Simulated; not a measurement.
**C₄H₈GeNP: density, localisation and related maps**

Input

```
basis:
  gaussian:
    orbitals: def2-SVPD
crystal:
  periodic: [false, false, false]
  atoms:
    - {symbol: C, position_ang: [1.296038, -0.178418, -0.103003]}
    - {symbol: C, position_ang: [1.057900, -0.486111, 1.192102]}
    - {symbol: C, position_ang: [-0.351369, -0.648760, 1.625331]}
    - {symbol: C, position_ang: [-1.325132, -0.482243, 0.701676]}
    - {symbol: Ge, position_ang: [-0.433565, 0.002673, -0.975506]}
    - {symbol: N, position_ang: [-0.577361, -1.064176, -2.472959]}
    - {symbol: P, position_ang: [-0.949371, 2.198776, -1.544586]}
    - {symbol: H, position_ang: [-1.499721, -1.025708, -2.905935]}
    - {symbol: H, position_ang: [-0.366255, -2.043707, -2.278194]}
    - {symbol: H, position_ang: [-0.396004, 2.058091, -2.856574]}
    - {symbol: H, position_ang: [-2.262623, 1.841648, -1.990949]}
    - {symbol: H, position_ang: [2.301447, -0.033406, -0.505715]}
    - {symbol: H, position_ang: [1.857972, -0.617669, 1.931939]}
    - {symbol: H, position_ang: [-0.556902, -0.893002, 2.675822]}
    - {symbol: H, position_ang: [-2.388254, -0.570096, 0.940719]}
hamiltonian:
  xc: {name: PBE0}
output: {forces: true, orbitals: {seedname: orbitals}}
```

Run with:

```sh
dft run input.yaml --threads 2 --pin off --max-ram 5220MiB --events-out events.jsonl --progress --plain --runs-dir runs
```

Geometry: r2SCAN-D4/def2-SVP.

Computed with an electronic-structure code, isolated molecule in a Gaussian basis; Kohn-Sham density functional theory, functional PBE0.

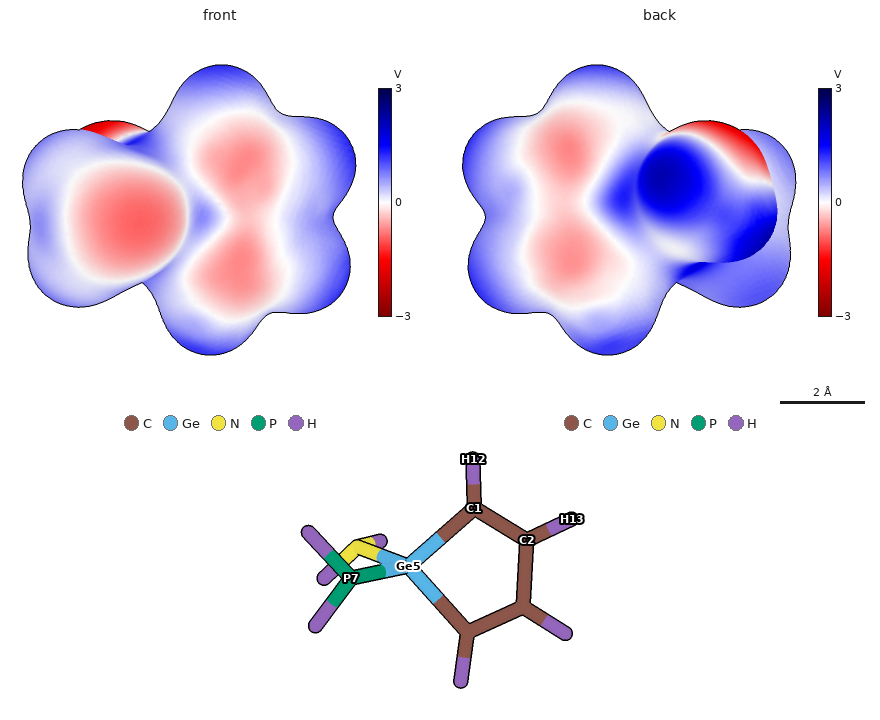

Figure 1. The molecular electrostatic potential painted on the density surface at 0.004 e/bohr³, seen from the front and from behind; red is negative and blue positive. The bare structure is drawn below in the same view.

Question: Which sites attract a positive test charge, and which a negative one?

Answer: A positive charge is drawn to the negative regions and a negative charge to the positive ones. The most negative region (about −1.8 V) lies over N6, the most positive (about +2.1 V) over H8 and H9. N6 is a likely acceptor of a hydrogen bond.

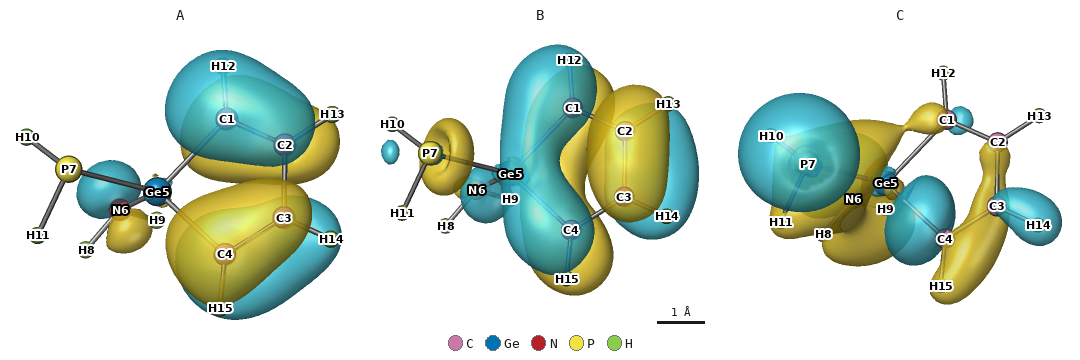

Figure 2. Three frontier orbitals at ±0.08 Å⁻³ᐟ² (yellow and cyan are the two phases), in no order.

Question: Which picture is the HOMO−1, the HOMO and the LUMO?

Answer: C is the HOMO−1 (−7.28 eV). Its weight (Hirshfeld) is mainly on P7 (about 35 %), N6 (about 25 %), Ge5 (about 15 %) and C4 (about 10 %). A is the HOMO (−6.77 eV). Its weight (Hirshfeld) is mainly on C4 (about 25 %), C1 (about 25 %), C3 (about 15 %) and C2 (about 15 %). B is the LUMO (−1.64 eV). It lies mainly on C4 (about 20 %), C1 (about 20 %), C2 (about 15 %), C3 (about 15 %) and Ge5 (about 10 %).

Question: What is the HOMO–LUMO gap?

Answer: 5.13 eV between the orbital energies.

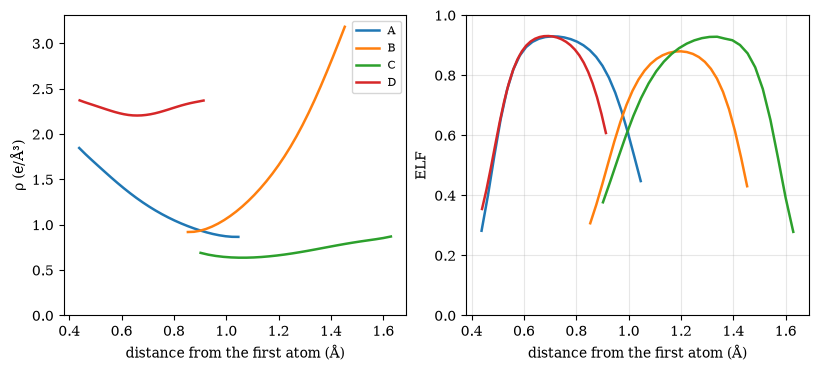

Figure 3. Electron density and ELF along straight lines between neighbouring atoms. The curves leave out the atomic cores.

Question: Which curve belongs to which contact (C–C, C–Ge, Ge–N and Ge–P)? The first atom named is at distance zero.

Answer: Curve A: C–Ge (1.95 Å): ρ at the midpoint is about 0.88 e/Å³; the ELF peaks at about 0.95 in the valence shell of C, 0.7 Å from its nucleus, and is about 0.70 at the midpoint. Curve B: Ge–N (1.84 Å): the density is about 0.95 e/Å³ at the midpoint; the ELF peaks at about 0.90 in the valence shell of N, 0.6 Å from its nucleus, and is about 0.50 at the midpoint. Curve C: Ge–P (2.33 Å): ρ is about 0.65 e/Å³ halfway; the ELF peaks at about 0.95 between the atoms (localised, covalent bonding). Curve D: C–C (1.35 Å): the density is about 2.2 e/Å³ at the midpoint; the ELF peaks at about 0.95 between the atoms; a covalent bond.

Time and hardware: the run behind this (15 atoms in its input) took 14 s of wall time on 2 threads of Intel Xeon at 2.7 GHz. The host was shared, and the program was a development build.
